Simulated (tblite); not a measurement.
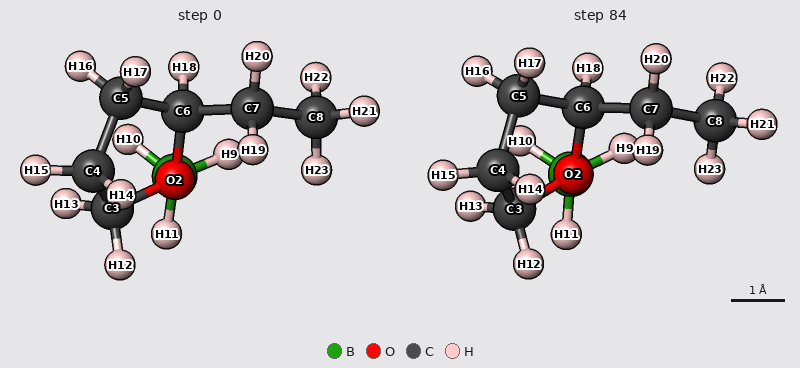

The structure of C₆H₁₅BO before (left) and after (right) a relaxation, at one scale.

The picture is a ball-and-stick view, seen from a free direction.

Level of theory: tblite, GFN2-xTB geometry optimisation, gas phase. 

### Summarise the run.

After 84 geometry steps the energy has fallen by 10.2 kcal/mol. An H atom moves most after the best rigid fit: 0.27 Å. By element the largest moves are H 0.27 Å, B 0.19 Å, C 0.11 Å, O 0.11 Å. Some distances before and after: B–O 1.499 → 1.640 Å, C–H 1.135 → 1.095 Å, C–C 1.499 → 1.523 Å, C–H 1.111 → 1.092 Å. Bond angles that change, for instance: O–C–H 114.9° → 107.8°, O–B–H 109.6° → 103.5°, O–B–H 110.7° → 104.9°. Cost: 1.1 s on 1 thread of Arm Neoverse N1, with other jobs on the host.
